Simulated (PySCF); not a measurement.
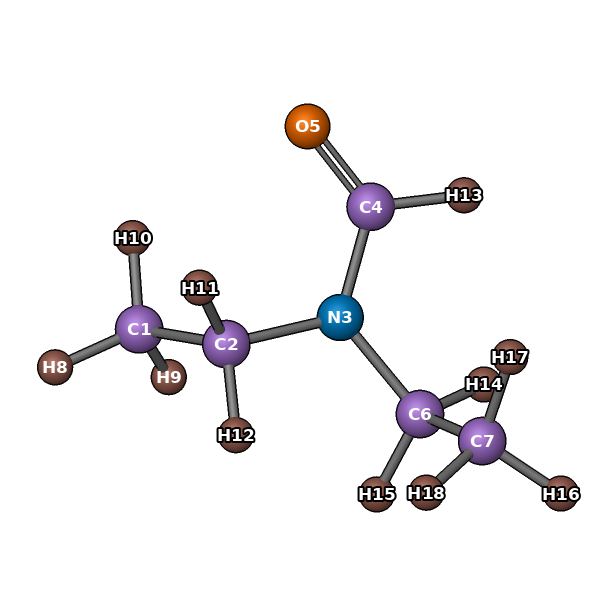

The questions are on isotropic NMR shieldings of the C atoms. Geometry: a frame of a GFN2-xTB molecular-dynamics simulation, not a minimum. Level of theory: GIAO PBE0/pcSseg-1 NMR shielding, non-relativistic, gas phase (PySCF 2.14.0).

Give the isotropic NMR shieldings of the C atoms atom by atom.

```tsv
atom	σ (ppm)
C1	172.4
C2	137.4
C4	23.9
C6	138.2
C7	161.3
```

Time and hardware: the PBE0/pcSseg-1 NMR shielding run behind this (18 atoms in its input) needed 56 s of wall time on one thread (processor not recorded).
